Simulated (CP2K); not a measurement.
# C2HF2 (SMILES [CH]=C(F)F): GFN2-xTB

What is the vertical ionisation energy of C2HF2 at GFN2-xTB? 

Program for the calculation: CP2K 2026.2.

2 further runs of the same task are left out: 1 that didn't finish, 1 set aside as unsound or not needed.

## Step 1: The system as given

The species is C2HF2 (5 atoms), meant as a doublet with charge 0. SMILES: `[CH]=C(F)F`. The coordinates come from a PBE0-D4/def2-TZVP relaxation.

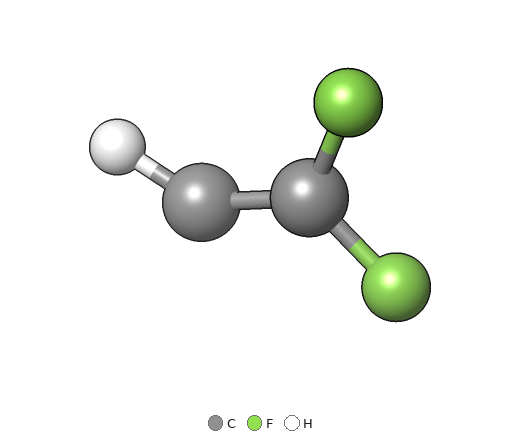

Viewed from a chosen angle; carbon grey, fluorine green, hydrogen white.

## Step 2: Energy and gradient at GFN2-xTB

molecule.xyz

```xyz
5

C     -0.028200     0.912700    -0.014900
C      0.163600    -0.366100     0.124600
F      1.043800    -0.911700     0.932500
F     -0.492600    -1.313200    -0.520300
H     -0.636600     1.604500    -0.563400
```

calc.py

```python
import numpy as np
from ase.io import read
from ase.calculators.cp2k import CP2K

atoms = read("molecule.xyz")
atoms.set_cell([13.7, 14.9, 13.5])
atoms.center()
inp = """
&FORCE_EVAL
  METHOD Quickstep
  &DFT
    MULTIPLICITY 2
    SPIN_POLARIZED T
    &QS
      METHOD XTB
      EPS_DEFAULT 1.0E-10
      &XTB
        GFN_TYPE TBLITE
        &TBLITE
          METHOD GFN2
        &END TBLITE
        CHECK_ATOMIC_CHARGES F
      &END XTB
    &END QS
    &POISSON
      PERIODIC NONE
      POISSON_SOLVER ANALYTIC
    &END POISSON
    &SCF
      SCF_GUESS ATOMIC
      EPS_SCF 1.0E-06
      MAX_SCF 150
      ADDED_MOS 8
      &DIAGONALIZATION
        ALGORITHM STANDARD
      &END DIAGONALIZATION
      &MIXING
        METHOD DIRECT_P_MIXING
        ALPHA 0.4
      &END MIXING
      &SMEAR ON
        METHOD FERMI_DIRAC
        ELECTRONIC_TEMPERATURE [K] 300
      &END SMEAR
    &END SCF
    &PRINT
      &MOMENTS
        PERIODIC F
        REFERENCE COM
        MAX_MOMENT 1
      &END MOMENTS
      &MO ON
        ENERGIES T
        OCCUPATION_NUMBERS T
        NDIGITS 6
        &EACH
          QS_SCF 0
        &END EACH
        ADD_LAST NUMERIC
      &END MO
      &HIRSHFELD OFF
      &END HIRSHFELD
    &END PRINT
  &END DFT
  &SUBSYS
  &END SUBSYS
&END FORCE_EVAL
"""
calculator = CP2K(command="cp2k.psmp -s", label="gas", inp=inp, basis_set=None, basis_set_file=None, potential_file=None, pseudo_potential=None, xc=None, cutoff=None, max_scf=None, charge=None, uks=False,
            force_eval_method=None, print_level="LOW", poisson_solver=None, stress_tensor=False)
atoms.calc = calculator
e = atoms.get_potential_energy()
f = atoms.get_forces()
print(f"energy = {e:.6f} eV")
print("forces (eV/angstrom):")
for s, v in zip(atoms.get_chemical_symbols(), f):
    print(f"{s:2s} {v[0]:10.5f} {v[1]:10.5f} {v[2]:10.5f}")
```

On the command line:

```console
$ OMP_NUM_THREADS=1 python calc.py
```

Log:

```text
energy = -384.316259 eV
forces (eV/angstrom):
C    -0.29904    0.13692   -0.27602
C     0.03405    0.94720    0.06189
F     0.32282   -0.26217    0.29428
F    -0.34088   -0.54597   -0.33676
H     0.28305   -0.27599    0.25660
```

gas.out (excerpt; [...] marks lines left out):

```text
CP2K| version string:                                       CP2K version 2026.2
[...]
 GLOBAL| Method name                                                        CP2K
[...]
 GLOBAL| Run type                                                   ENERGY_FORCE
[...]
 *** WARNING in qs_kind_types.F:2330 :: Information provided in the input ***
 *** file regarding BASIS for KIND <C> will be ignored!                   ***
 *** WARNING in qs_kind_types.F:2330 :: Information provided in the input ***
 *** file regarding BASIS for KIND <F> will be ignored!                   ***
 *** WARNING in qs_kind_types.F:2330 :: Information provided in the input ***
 *** file regarding BASIS for KIND <H> will be ignored!                   ***
[...]
 *** WARNING in qs_environment.F:2191 :: More ADDED_MOs requested for beta ***
 *** spin than available.                                                  ***
[...]
                             - Atoms:                                          5
[...]
                             - Spherical basis functions:                     17
[...]
 Number of electrons:                                                         12
[...]
  *** SCF run converged in    13 steps ***
[...]
  Fermi energy:                                                -0.40464718085798
[...]
 TB_DIPOLE| Moment [Debye]         -0.50630189       1.66725449      -0.42211242
 TB_DIPOLE| Derivative [a.u.]       0.00000000       0.00000000       0.00000000
[...]
 ENERGY| Total FORCE_EVAL ( QS ) energy [hartree]            -14.123363272840670
[...]
```

It took 1.2 s on 1 thread of Arm Neoverse N1, shared host; peak memory 0.14 GiB.

## Step 3: The singlet cation, same level

molecule.xyz is that of step 2.

job.py

```python
import numpy as np
from ase.io import read
from ase.calculators.cp2k import CP2K

atoms = read("molecule.xyz")
atoms.set_cell([13.7, 14.9, 13.5])
atoms.center()
inp = """
&FORCE_EVAL
   METHOD QS
   &DFT
      CHARGE 1
      MULTIPLICITY 1
      &QS
         METHOD XTB
         EPS_DEFAULT 1.0E-10
         &XTB
            GFN_TYPE TBLITE
            &TBLITE
               METHOD GFN2
            &END TBLITE
            CHECK_ATOMIC_CHARGES F
         &END XTB
      &END QS
      # isolated system
      &POISSON
         PERIODIC NONE
         POISSON_SOLVER ANALYTIC
      &END POISSON
      # SCF settings
      &SCF
         SCF_GUESS ATOMIC
         EPS_SCF 1.0E-06
         MAX_SCF 150
         ADDED_MOS 2
         &DIAGONALIZATION
            ALGORITHM STANDARD
         &END DIAGONALIZATION
         &MIXING
            METHOD DIRECT_P_MIXING
            ALPHA 0.4
         &END MIXING
         &SMEAR ON
            METHOD FERMI_DIRAC
            ELECTRONIC_TEMPERATURE [K] 300
         &END SMEAR
      &END SCF
      # extra output
      &PRINT
         &MOMENTS
            PERIODIC F
            REFERENCE COM
            MAX_MOMENT 1
         &END MOMENTS
         &MO ON
            ENERGIES T
            OCCUPATION_NUMBERS T
            NDIGITS 6
            &EACH
               QS_SCF 0
            &END EACH
            ADD_LAST NUMERIC
         &END MO
         &HIRSHFELD OFF
         &END HIRSHFELD
      &END PRINT
   &END DFT
   &SUBSYS
   &END SUBSYS
&END FORCE_EVAL
"""
calc = CP2K(command="cp2k.psmp -s", label="job", inp=inp, basis_set=None, basis_set_file=None, potential_file=None, pseudo_potential=None, xc=None, cutoff=None, max_scf=None, charge=None, uks=False,
            force_eval_method=None, print_level="LOW", poisson_solver=None, stress_tensor=False)
atoms.calc = calc
e = atoms.get_potential_energy()
f = atoms.get_forces()
print(f"energy = {e:.6f} eV")
print("forces (eV/angstrom):")
for s, v in zip(atoms.get_chemical_symbols(), f):
    print(f"{s:2s} {v[0]:10.5f} {v[1]:10.5f} {v[2]:10.5f}")
```

On the command line:

```console
$ OMP_NUM_THREADS=1 python job.py
```

Log:

```text
energy = -367.990670 eV
forces (eV/angstrom):
C    -1.19615   -0.44950   -1.13538
C     1.68793   -2.58104    1.50111
F    -0.79088    0.60170   -0.72249
F     0.21313    1.36900    0.24284
H     0.08596    1.05984    0.11393
```

job.out (excerpt; [...] marks lines left out):

```text
CP2K| version string:                                       CP2K version 2026.2
[...]
 GLOBAL| Method name                                                        CP2K
[...]
 GLOBAL| Run type                                                   ENERGY_FORCE
[...]
 *** WARNING in qs_kind_types.F:2330 :: Information provided in the input ***
 *** file regarding BASIS for KIND <C> will be ignored!                   ***
 *** WARNING in qs_kind_types.F:2330 :: Information provided in the input ***
 *** file regarding BASIS for KIND <F> will be ignored!                   ***
 *** WARNING in qs_kind_types.F:2330 :: Information provided in the input ***
 *** file regarding BASIS for KIND <H> will be ignored!                   ***
[...]
                             - Atoms:                                          5
[...]
                             - Spherical basis functions:                     17
[...]
 Number of electrons:                                                         22
[...]
  *** SCF run converged in    19 steps ***
[...]
  Fermi energy:                                                -0.77754071576902
[...]
 TB_DIPOLE| Moment [Debye]         -1.57132923       4.66749970      -1.32593722
 TB_DIPOLE| Derivative [a.u.]       0.00000000       0.00000000       0.00000000
[...]
 ENERGY| Total FORCE_EVAL ( QS ) energy [hartree]            -13.523408863807232
[...]
```

Wall time 1.2 s (1 thread of Arm Neoverse N1, shared host); peak memory 0.14 GiB.

## Step 4: Summary of results

At GFN2-xTB:

| quantity | value |
| --- | --- |
| doublet C2HF2: total energy | -14.12336 Eh |
| doublet C2HF2: dipole moment (from atomic charges alone) | 1.79 D |
| doublet C2HF2: HOMO energy (highest over α and β) | -11.67 eV |
| doublet C2HF2: LUMO energy (lowest over α and β) | -10.35 eV |
| singlet cation: total energy | -13.52341 Eh |
| singlet cation: HOMO energy | -21.37 eV |
| singlet cation: LUMO energy | -20.95 eV |
| singlet cation: HOMO–LUMO gap | 0.43 eV |
| vertical ionisation energy (to the singlet cation) | 16.326 eV |

The vertical ionisation energy comes to 16.33 eV (1575 kJ/mol). Only the singlet of the ionised species was computed; a triplet could lie lower. xTB total energies overstate such differences by several eV unless an empirical shift is taken off; none is applied here. The dipole (doublet C2HF2) comes from point charges on the atoms alone, without atomic dipoles, so it is partial.
